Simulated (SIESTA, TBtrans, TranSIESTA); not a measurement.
# two Ca(100) faces with their outer planes 3.7 Å apart: electron transport, part 2 of 3

Aim: the current through two Ca(100) faces with their outer planes 3.7 Å apart as the bias grows, with the potential solved under bias. The current runs along the third cell vector; the first and last atoms are layers of the leads.

SIESTA 5.4.2, TranSIESTA 5.4.2 and TBtrans 5.4.2; PBE, numerical atomic orbitals (SZP), PseudoDojo norm-conserving files converted to PSML; Green functions with half-infinite leads (the session's first sound run).

So far. Step 2 (The electrode): SIESTA lists orbital radii in bohr. The longest on the lead's atoms, 8.41 bohr, is 4.45 Å, so two such orbitals overlap up to 8.90 Å; the nearest atoms of layers two apart are 14.07 Å apart. The projectors of the pseudopotentials let the Hamiltonian reach a little farther than the overlap. Step 3 (The junction at zero bias): The open region is not held to a fixed charge; it ends 2.5e-4 electron over neutrality, which is small.

**4. T(E) at 0 V**

This step: PBE, numerical atomic orbitals (SZP), PseudoDojo norm-conserving files converted to PSML; open system by non-equilibrium Green functions (TBtrans 5.4.2).

T(E) comes from the Green function of the saved Hamiltonian with both leads attached, energy by energy.

TBT.fdf reads:

```
TS.Voltage 0 eV
%block TBT.k
  14 0 0 0.0
  0 14 0 0.0
  0 0 1 0.0
%endblock TBT.k
%block TBT.Contour.line
  from -1.02 eV to 1.02 eV
  delta 0.04 eV
  method mid-rule
%endblock TBT.Contour.line
TBT.T.Bulk true
TBT.DOS.Gf true
TBT.T.Eig 0
TBT.Elecs.Eta 0.0001 eV
%include DEV.fdf
```

Launch:

```bash
$ OMP_NUM_THREADS=1 mpirun -n 4 tbtrans TBT.fdf > main.tbt0.out
```

Log:

```text
[set-up: chosen lines alone; mixer, timer, moment and ruler lines and repeats of a warning are left out throughout]
                           *  WELCOME TO TBtrans  *
reinit: Reading from file TBT.fdf
reinit: System Label: DEV
tbt: Number of transport k-points = 100
tbt: Electronic temperature (reference)             =  300.0000 K
tbt: No applied bias
tbt:           >> Electrodes <<
tbt: >> Left
tbt:   Chemical shift                               =    0.000000 eV
tbt:   Electronic temperature                       =  300.000000 K
tbt:   Electrode self-energy imaginary Eta          =  0.1000E-03 eV
tbt: >> Right
tbt:   Chemical shift                               =    0.000000 eV
tbt:   Electronic temperature                       =  300.000000 K
tbt:   Electrode self-energy imaginary Eta          =  0.1000E-03 eV
ts:              >> TBtrans contour <<
 Left principal cell is perfect!
 Right principal cell is perfect!
Region (4): [A]-device
  [ 5 -- 8 ]
  [ 1 -- 4 ]
  [ 5 -- 6 ]
  [ 9 -- 12 ]
  [ 7 -- 8 ]
Region (3): [TRI] device region
tbt: [memory] sum of electrode and sparse: 710.125 kB
tbt: Estimated file size of DEV.TBT.nc: 1.932 MB
[...]
Currents (ensure entire Fermi function window):
Left -> Right, V [V] / I [A]:  0.00000     V /  0.00000     A
Left -> Right, V [V] / P [W]:  0.00000     V /  0.00000     W
```

Wall time 8 s (4 MPI ranks of Arm Neoverse V1, shared host); peak memory 0.17 GiB.

Numbers from this step:

```yaml
transmission_at_the_fermi_level: 1.010
open_channels_of_the_lead: 1.290
conductance: 1.003 G₀
conductance_per_area: 5.10e14 S/m²
```

One spin. Table of transmission by energy, zero at the Fermi level:

```
energy (eV)  transmission
     -1.000         0.838
     -0.880         0.825
     -0.760         0.832
     -0.640         0.877
     -0.560         0.895
     -0.520         0.892
     -0.400         0.885
     -0.280         0.878
     -0.160         0.968
     -0.040          1.00
      0.000          1.01
      0.040          1.01
      0.160         0.978
      0.280         0.931
      0.400         0.882
      0.520         0.978
      0.640          1.00
      0.760          1.00
      0.880          1.11
      1.000          1.15
```

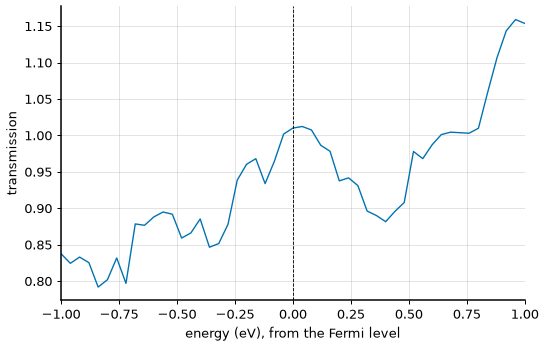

Transmission, plotted against energy.

At the mean Fermi level; k in fractions of b1, b2. Transmission by k, the first 40 of 100 rows:

```csv
k1,k2,weight,t
-0.4286,0,0.0102,1.683
-0.3571,0,0.0102,1.499
-0.2857,0,0.0102,0.9748
-0.2143,0,0.0102,0.9485
-0.1429,0,0.0102,0.8537
-0.07143,0,0.0102,0.6928
0,0,0.005102,0.5932
0.5,0,0.005102,1.696
-0.4286,0.07143,0.0102,1.66
-0.3571,0.07143,0.0102,1.468
-0.2857,0.07143,0.0102,0.9849
-0.2143,0.07143,0.0102,0.9619
-0.1429,0.07143,0.0102,0.8886
-0.07143,0.07143,0.0102,0.7667
0,0.07143,0.0102,0.6928
0.07143,0.07143,0.0102,0.7667
0.1429,0.07143,0.0102,0.8886
0.2143,0.07143,0.0102,0.9619
0.2857,0.07143,0.0102,0.9849
0.3571,0.07143,0.0102,1.468
0.4286,0.07143,0.0102,1.66
0.5,0.07143,0.0102,1.684
-0.4286,0.1429,0.0102,1.597
-0.3571,0.1429,0.0102,1.311
-0.2857,0.1429,0.0102,0.9968
-0.2143,0.1429,0.0102,0.9842
-0.1429,0.1429,0.0102,0.9479
-0.07143,0.1429,0.0102,0.8886
0,0.1429,0.0102,0.8537
0.07143,0.1429,0.0102,0.8886
0.1429,0.1429,0.0102,0.9479
0.2143,0.1429,0.0102,0.9842
0.2857,0.1429,0.0102,0.9968
0.3571,0.1429,0.0102,1.311
0.4286,0.1429,0.0102,1.597
0.5,0.1429,0.0102,1.634
-0.4286,0.2143,0.0102,1.48
-0.3571,0.2143,0.0102,2.12e-7
-0.2857,0.2143,0.0102,0.9998
-0.2143,0.2143,0.0102,0.9972
```

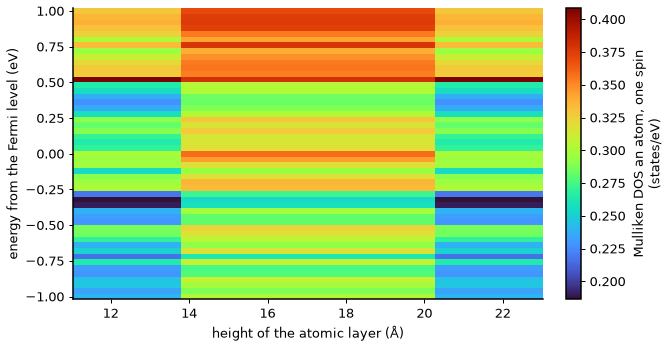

Mulliken DOS an atom, one spin over height of the atomic layer and energy from the Fermi level.

One spin. The open channels of the lead by energy, zero at the Fermi level:

| energy (eV) | open channels of the lead |
| --- | --- |
| -1.000 | 1.15 |
| -0.880 | 1.11 |
| -0.760 | 1.11 |
| -0.640 | 1.17 |
| -0.520 | 1.17 |
| -0.400 | 1.17 |
| -0.280 | 1.13 |
| -0.160 | 1.29 |
| -0.040 | 1.33 |
| 0.000 | 1.29 |
| 0.040 | 1.29 |
| 0.160 | 1.29 |
| 0.280 | 1.19 |
| 0.400 | 1.19 |
| 0.520 | 1.38 |
| 0.640 | 1.38 |
| 0.760 | 1.32 |
| 0.880 | 1.46 |
| 1.000 | 1.50 |

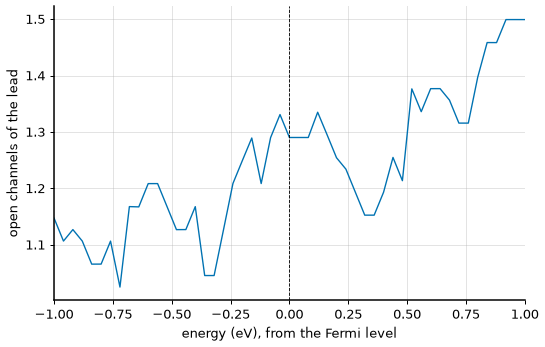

Open channels of the lead against energy.

One spin; device region. Density of states, device against energy, zero at the Fermi level; read off at these points:

```
energy (eV)  density of states, device (states/eV)
     -1.000                                   1.08
     -0.840                                   1.01
     -0.680                                   1.14
     -0.520                                   1.22
     -0.400                                   1.07
     -0.240                                   1.27
     -0.080                                   1.23
      0.000                                   1.32
      0.080                                   1.16
      0.240                                   1.24
      0.400                                   1.04
      0.520                                   1.58
      0.680                                   1.32
      0.760                                   1.42
      0.840                                   1.36
      0.920                                   1.43
      1.000                                   1.40
```

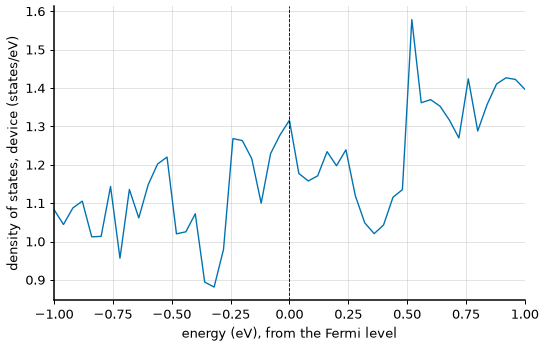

Density of states, device against energy.

The conductance is 1.00 G0. By hand: With G0 = 2e²/h = 77.48 µS, G = 1.00 × 77.48 µS = 77.7 µS, a resistance of 12.9 kΩ a cell. Per area that is a resistance of 0.00196 Ω µm², or 0.446 fΩ m² once the contact resistance of the lead's 1.299 channels (thermal mean) is taken off.

**5. Self-consistent junction under bias, bias -0.3 V**

This step: PBE, numerical atomic orbitals (SZP), PseudoDojo norm-conserving files converted to PSML; open system by non-equilibrium Green functions (TranSIESTA 5.4.2).

The lower lead's level is set to -0.15 eV and the upper one's to +0.15 eV. The run starts from the density of the voltage before, since a large jump in bias often fails to converge.

DEV.fdf reads:

```
SystemLabel DEV
NumberOfAtoms 12
NumberOfSpecies 1
%block ChemicalSpeciesLabel
  1 20 Ca
%endblock ChemicalSpeciesLabel
LatticeConstant 1.0 Ang
%block LatticeVectors
  3.903229 0.000000 0.000000
  0.000000 3.903229 0.000000
  0.000000 0.000000 34.060000
%endblock LatticeVectors
AtomicCoordinatesFormat Ang
%block AtomicCoordinatesAndAtomicSpecies
  0.000000 0.000000 1.380000 1
  1.951615 1.951615 4.140000 1
  0.000000 0.000000 6.900000 1
  1.951615 1.951615 9.660000 1
  0.000000 0.000000 12.420000 1
  1.951615 1.951615 15.180000 1
  0.000000 0.000000 18.880000 1
  1.951615 1.951615 21.640000 1
  0.000000 0.000000 24.400000 1
  1.951615 1.951615 27.160000 1
  0.000000 0.000000 29.920000 1
  1.951615 1.951615 32.680000 1
%endblock AtomicCoordinatesAndAtomicSpecies
XC.Functional GGA
XC.Authors PBE
PAO.BasisSize SZP
PAO.EnergyShift 0.01 Ry
PAO.SplitNorm 0.15
Mesh.Cutoff 300 Ry
ElectronicTemperature 300 K
Spin non-polarized
MaxSCFIterations 120
SCF.MustConverge true
SCF.DM.Tolerance 0.002
SCF.H.Tolerance 0.03 eV
TS.SCF.DM.Tolerance 0.0001
TS.SCF.H.Tolerance 3.675e-04 Ry
SCF.Mixer.Method Pulay
SCF.Mixer.Weight 0.05
SCF.Mixer.History 4
WriteMullikenPop 1
%block kgrid.MonkhorstPack
  8 0 0 0.0
  0 8 0 0.0
  0 0 2 0.0
%endblock kgrid.MonkhorstPack
%block TS.Elecs
  Left
  Right
%endblock TS.Elecs
%block TS.Elec.Left
  HS ELEC.TSHS
  DM-init bulk
  chemical-potential Left
  semi-inf-direction -A3
  electrode-position 1
  bulk true
  Eta 0.0001 eV
  Out-of-core true
  tbt.Out-of-core false
%endblock TS.Elec.Left
%block TS.Elec.Right
  HS ELEC.TSHS
  DM-init bulk
  chemical-potential Right
  semi-inf-direction +A3
  electrode-position end -1
  bulk true
  Eta 0.0001 eV
  Out-of-core true
  tbt.Out-of-core false
%endblock TS.Elec.Right
%block TS.ChemPots
  Left
  Right
%endblock TS.ChemPots
%block TS.ChemPot.Left
  mu V/2
  contour.eq
    begin
      C-Left
      T-Left
    end
%endblock TS.ChemPot.Left
%block TS.Contour.C-Left
  part circle
  from -70.0 eV + V/2 to -10 kT + V/2
  points 40
  method g-legendre
%endblock TS.Contour.C-Left
%block TS.Contour.T-Left
  part tail
  from prev to inf
  points 10
  method g-fermi
%endblock TS.Contour.T-Left
%block TS.ChemPot.Right
  mu -V/2
  contour.eq
    begin
      C-Right
      T-Right
    end
%endblock TS.ChemPot.Right
%block TS.Contour.C-Right
  part circle
  from -70.0 eV - V/2 to -10 kT - V/2
  points 40
  method g-legendre
%endblock TS.Contour.C-Right
%block TS.Contour.T-Right
  part tail
  from prev to inf
  points 10
  method g-fermi
%endblock TS.Contour.T-Right
TS.Elecs.Neglect.Principal true
TS.Contours.Eq.Pole 2.5 eV
%block TS.Contours.nEq
  neq
%endblock TS.Contours.nEq
%block TS.Contour.nEq.neq
  part line
  from -|V|/2 - 5 kT to |V|/2 + 5 kT
  delta 0.02 eV
  method mid-rule
%endblock TS.Contour.nEq.neq
Diag.ParallelOverK true
SaveElectrostaticPotential true
DM.UseSaveDM true
SolutionMethod transiesta
TS.Voltage -0.3 eV
TS.SCF.dQ.Converge false
TS.Contours.nEq.Eta 0.005 eV
```

Launch:

```bash
$ OMP_NUM_THREADS=1 mpirun -n 4 siesta DEV.fdf > main.scf-0.3.out
```

Log:

```text
[set-up: chosen lines alone; mixer, timer, moment and ruler lines and repeats of a warning are left out throughout]
                           *  WELCOME TO SIESTA  *
reinit: Reading from file DEV.fdf
reinit: System Label: DEV
Semicore shell(s) with  8 electrons included in the valence for Ca
# WARNING: This information might be incomplete!
siesta: System type = bulk
initatomlists: Number of atoms, orbitals, and projectors:     12    96   216
redata: Spin configuration                          = none
redata: Mesh Cutoff                                 =   300.0000 Ry
redata: Max. number of SCF Iter                     =      120
Total number of electrons:   120.000000
siesta: k-grid: Number of k-points = 77
Electrode: Left has very few k-points in the semi-infinite direction, at least 20 is recommended.
ts: Voltage                                         =   -0.3000 Volts
ts: Electronic temperature                          =  300.000000 K
ts: Solution method                                 =    BTD
ts:           >> Electrodes <<
ts: >> Left
ts:   Semi-infinite direction for electrode         = negative wrt. E3
ts:   Chemical shift                                =   -0.150000 eV
ts:   Electronic temperature                        =  300.000000 K
ts:   Bulk H, S in electrode region                 =    T
ts: >> Right
ts:   Semi-infinite direction for electrode         = positive wrt. E3
ts:   Chemical shift                                =    0.150000 eV
ts:   Electronic temperature                        =  300.000000 K
ts:   Bulk H, S in electrode region                 =    T
ts:            >> Residual contour <<
ts:    Number of poles                              =   16
ts:    Number of poles                              =   16
ts:          >> Equilibrium contour <<
ts:         >> non-Equilibrium contour <<
 Left principal cell is perfect!
 Right principal cell is perfect!
Attempting to read DM, EDM from TSDE file... Succeeded...
                     *  WELCOME TO TRANSIESTA  *
InitMesh: MESH = 48 x 48 x 360 = 829440
InitMesh: Mesh cutoff (required, used) =   300.000   308.758 Ry
[...]
transiesta: Charge distribution, target =    120.00000
Total charge                  [Q]  :    120.00026
Device                        [D]  :     39.49880
Left                          [E1] :    39.53605
Left                 / device [C1] :     0.48271
Right                         [E2] :    39.53605
Right                / device [C2] :     0.48271
Other                         [O]  :      0.46395
Excess charge                [dQ]  :  2.61821E-04
ts-q:         D        E1        C1        E2        C2         dQ
ts-q:    39.534    39.536     0.391    39.536     0.539  0.185E-03
[...]
iscf     Eharris(eV)        E_KS(eV)     FreeEng(eV)     dDmax    Ef(eV) dHmax(eV)
ts-scf:    1   -16176.813891   -16177.750007   -16177.750007  0.020555 -3.193087  3.847444
ts-q:    39.466    39.536     0.556    39.536     0.379 -0.633E-01
ts-scf:    2   -16170.988825   -16176.204574   -16176.204574  0.056357 -3.193087  9.234917
ts-q:    39.538    39.536     0.475    39.536     0.508  0.574E-01
ts-scf:    3   -16179.001018   -16178.528420   -16178.528420  0.044714 -3.193087  1.391412
ts-q:    39.506    39.536     0.466    39.536     0.503  0.113E-01
ts-scf:    4   -16178.099799   -16178.320527   -16178.320527  0.003908 -3.193087  0.373911
ts-q:    39.502    39.536     0.467    39.536     0.498  0.352E-02
ts-scf:    5   -16178.228393   -16178.275129   -16178.275129  0.001574 -3.193087  0.206427
ts-q:    39.500    39.536     0.472    39.536     0.492  0.323E-03
ts-scf:    6   -16178.239338   -16178.257594   -16178.257594  0.001783 -3.193087  0.060095
ts-q:    39.501    39.536     0.475    39.536     0.490  0.107E-02
ts-scf:    7   -16178.266537   -16178.261976   -16178.261976  0.000895 -3.193087  0.038008
ts-q:    39.501    39.536     0.476    39.536     0.487  0.113E-02
ts-scf:    8   -16178.256352   -16178.259137   -16178.259137  0.001044 -3.193087  0.021388
ts-q:    39.502    39.536     0.475    39.536     0.488  0.916E-03
ts-scf:    9   -16178.253587   -16178.256437   -16178.256437  0.000414 -3.193087  0.020098
ts-q:    39.502    39.536     0.476    39.536     0.487  0.569E-03
ts-scf:   10   -16178.249179   -16178.252824   -16178.252824  0.000547 -3.193087  0.008602
ts-q:    39.502    39.536     0.476    39.536     0.487  0.860E-03
ts-scf:   11   -16178.255272   -16178.254019   -16178.254019  0.000097 -3.193087  0.004388
SCF Convergence by DM+H criterion
max |DM_out - DM_in|         :     0.0000968086
max |H_out - H_in|      (eV) :     0.0043878220
     Q(TS) - Q(dev)          :     0.0008601872
SCF cycle converged after 11 iterations
[...]
siesta: E_KS(eV) =           -12624.3370
[...]
Max    0.830622    constrained
[...]
Max    0.830622    constrained
[...]
transiesta: Charge distribution, target =    120.00000
Total charge                  [Q]  :    120.00086
Device                        [D]  :     39.50208
Left                          [E1] :    39.53605
Left                 / device [C1] :     0.47589
Right                         [E2] :    39.53605
Right                / device [C2] :     0.48684
Other                         [O]  :      0.46395
Excess charge                [dQ]  :  8.60187E-04
[...]
siesta: Final energy (eV):
siesta:  Band Struct. =   -3238.398827
siesta:       Kinetic =    4235.705514
siesta:       Hartree =    3353.876000
siesta:         Edftu =       0.000000
siesta:       Eso     =       0.000000
siesta:    Ext. field =       0.000000
siesta:         Exch. =   -2205.257192
siesta:         Corr. =    -160.062575
siesta:     Bulk bias =       0.000000
siesta:   Exch.-corr. =   -2365.319767
siesta:  Ion-electron =  -11955.207901
siesta:       Ion-ion =   -5893.390885
siesta:       Ekinion =       0.000000
siesta: D3 dispersion =       0.000000
siesta:         Total =  -12624.337039
ts:         E-dN  =       2.341659
ts:     Band Stru =   -1079.054964
ts:       Kinetic =    1412.269691
ts:      Ion-elec =  -12685.689058
ts:         Total =  -16178.254019
siesta:         Fermi =      -3.193087
siesta: Atomic forces (eV/Ang):
siesta:      1    0.000001    0.000001    0.009858
siesta:      2   -0.000000   -0.000005    0.000655
siesta:      3    0.001508   -0.004572   -0.021871
siesta:      4   -0.004419    0.027237   -0.173718
siesta:      5    0.000953   -0.004725    0.167430
siesta:      6    0.000773   -0.002452    0.830622
siesta:      7   -0.000656    0.000953   -0.798369
siesta:      8   -0.001056    0.006173    0.166202
siesta:      9    0.004308   -0.025879   -0.161241
siesta:     10   -0.001412    0.003264   -0.014323
siesta:     11   -0.000000    0.000005   -0.000168
siesta:     12   -0.000001   -0.000001    0.008949
siesta: ----------------------------------------
siesta:    Tot   -0.000000   -0.000000    0.014027
[...]
WARNING: BASIS_ENTHALPY and BASIS_HARRIS_ENTHALPY files are deprecated. They will be removed in future releases.
[...]
Mulliken Atomic Populations:
Atom #   charge [q] valence [e]  Species
     1    -0.000000   10.000000  Ca
     2     0.000000   10.000000  Ca
     3     0.000758    9.999242  Ca
     4    -0.006729   10.006729  Ca
     5    -0.004449   10.004449  Ca
     6     0.011150    9.988850  Ca
     7     0.000835    9.999165  Ca
     8     0.009019    9.990981  Ca
     9    -0.010370   10.010370  Ca
    10    -0.001074   10.001074  Ca
    11    -0.000000   10.000000  Ca
    12     0.000000   10.000000  Ca
--------------------
 Total    -0.000860
[...]
Job completed
Job completed
```

The job ended after 20 s (4 MPI ranks; peak memory 0.88 GiB).

This step gave:

```
excess charge of the open region : 8.60e-4 e
```

Electrostatic, planar mean. The potential energy less that at 0 V, bias -0.3 V by z:

```
z (Å)  potential energy less that at 0 V, bias -0.3 V (eV)
  0.0                                               -0.150
  2.5                                               -0.154
  5.0                                               -0.157
  7.5                                               -0.159
 10.0                                               -0.150
 12.5                                              -0.0617
 15.0                                              -0.0150
 17.5                                               0.0314
 20.0                                               0.0541
 22.5                                               0.0934
 25.0                                                0.175
 27.5                                                0.168
 30.0                                                0.160
 32.5                                                0.154
```

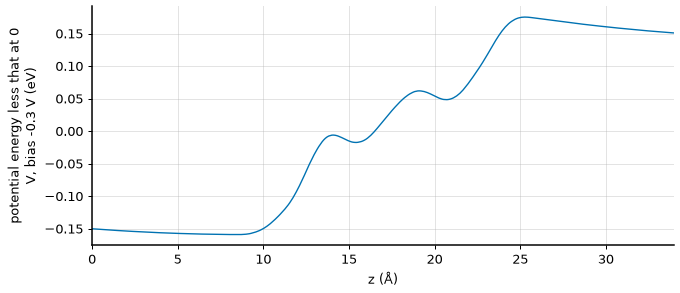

Potential energy less that at 0 V, bias -0.3 V against z.

The open region is not held to a fixed charge; it ends 8.6e-4 electron over neutrality, which is small. Over a third of the bias falls in the electrode layers or within 2 Å of them; a longer scattering region was not tried.

[end of part 2 of 3]

[Logs are printed without paths, hosts, clocks, repeated set-up lines and the standing remarks that a program may print on its own settings, such as how far it seeks lower states.]

[Hosts, paths, dates, database ids (printed as entryN), source tags and the programs' standing remarks are cut or masked in the printed files.]

[The hand estimate by Mott's formula is printed only where it lies within 25 % of the full integral.]
